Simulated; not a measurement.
# Electrostatic potential of Ag(322)

A slab of Ag(322) between vacuum on both sides (PBE-D3(BJ), 20 × 6 k-points in the plane). The curve is the electrostatic potential energy of an electron, averaged over planes parallel to the surface; zero is the Fermi level.

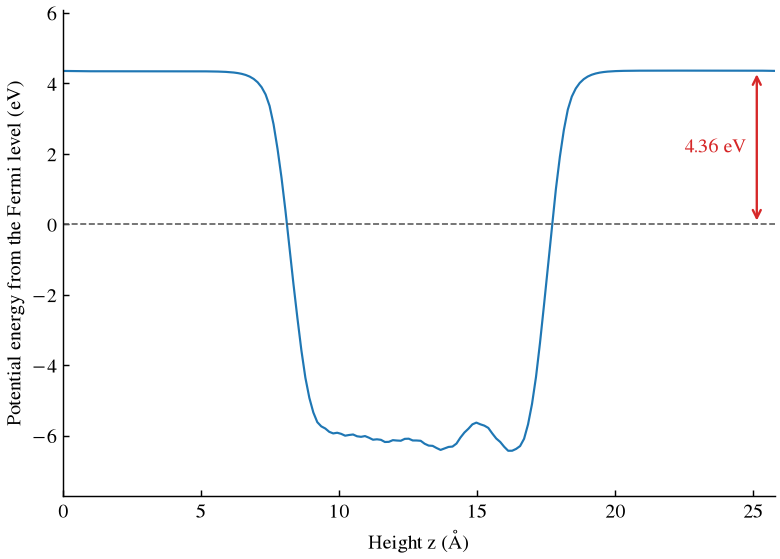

Away from the slab the potential is flat, and its height above the Fermi level is the work function: 4.36 eV on the upper face and 4.34 eV on the lower one. Near the atoms the curve depends on how their cores are smoothed; only its flat parts count here.

Unless a measurement is named, the values are calculated.

Cost of the run (SCF and DOS, PBE-D3(BJ), Ag, 19 atoms, k-mesh 20×6×1, cutoff 420 eV): 7.5 min of wall time on 4 threads of Intel Xeon Platinum 8375C at 2.90GHz (Ice Lake), shared host.
